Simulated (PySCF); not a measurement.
# Excited-state calculation, with input and output: GaCl$_{3}$

The run: excited-state calculation of GaCl$_{3}$, SMILES [Cl][Ga]([Cl])[Cl]. Method and program: CIS/x2c-TZVPPall, RHF, sfX2C (PySCF 2.14.0).

The geometry comes from this level: PBE0-D4/def2-TZVP.

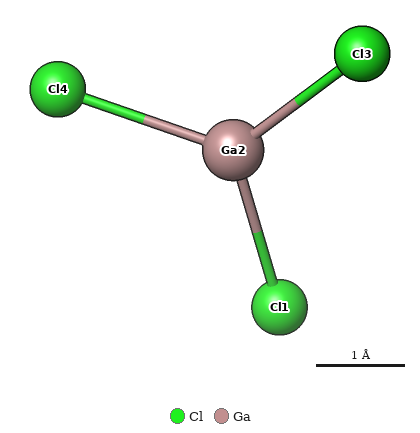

The input geometry (ball-and-stick view, seen at a tilt; atoms are numbered from 1 in the order of the input). Sticks mark near contacts.

## Input (input.py)
```python
# [Cl][Ga]([Cl])[Cl]
from pyscf import gto, scf, tdscf

molecule = gto.Mole()
molecule.atom = 'start.xyz'
molecule.max_memory = 1860
molecule.basis = 'x2c-tzvppall'
molecule.spin = 0
molecule.verbose = 3
molecule.build()

mf = scf.RHF(molecule)
mf = mf.sfx2c1e()
mf.conv_tol = 1e-10
mf.kernel()
if not mf.converged:
    mf = mf.newton().run(mf.mo_coeff, mf.mo_occ)

energy = mf.e_tot
print('Final energy', energy)

td = mf.TDA()
td.nstates = 3
td.kernel()
td.analyze()
roots = td.e * 27.211386
osc = td.oscillator_strength()
print('state   eV      nm      f')
for i, (w, f) in enumerate(zip(roots, osc), 1):
    print('%3d %9.4f %8.1f %9.5f' % (i, w, 1239.842 / w, f))
```

## File start.xyz
```
4
Cl3Ga
Cl     0.866700     0.371400     1.887500
Ga     0.013800    -0.015100    -0.005100
Cl    -0.090300    -1.995000    -0.731600
Cl    -0.734700     1.578300    -1.171100
```

Hardware: 1 thread of Intel Xeon (Granite Rapids), 16 GiB of memory available, shared host.

Launched with:
```bash
OMP_NUM_THREADS=1 python input.py
```

## Log
```
converged SCF energy = -3325.15070137087
Final energy -3325.1507013708697
Excitation energies (eV)
[7.87356982 8.04906972 8.04914572]

** Singlet excitation energies and oscillator strengths **
state   eV      nm      f
  1    7.8736    157.5   0.00000
  2    8.0491    154.0   0.00000
  3    8.0491    154.0   0.00000
```

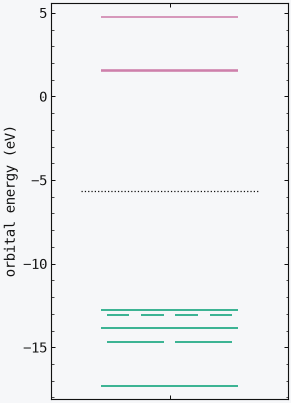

Orbital energies near the frontier (SCF reference); the dotted line parts filled from empty levels, and levels within 0.02 eV of each other stand side by side. Highest filled −12.80 eV, lowest empty 1.52 eV, 14.32 eV apart.

## Results in brief

```json
{"quantity": "outcome", "value": "converged"}
{"quantity": "total energy", "value": "−3325.150701 hartree"}
{"quantity": "basis functions", "value": "174"}
{"quantity": "HOMO of the SCF reference", "value": "−12.80 eV"}
{"quantity": "LUMO of the SCF reference", "value": "1.52 eV"}
{"quantity": "lowest excitation", "value": "7.87 eV"}
{"quantity": "wall time", "value": "1.7 min"}
{"quantity": "peak memory", "value": "1.1 GiB"}
```
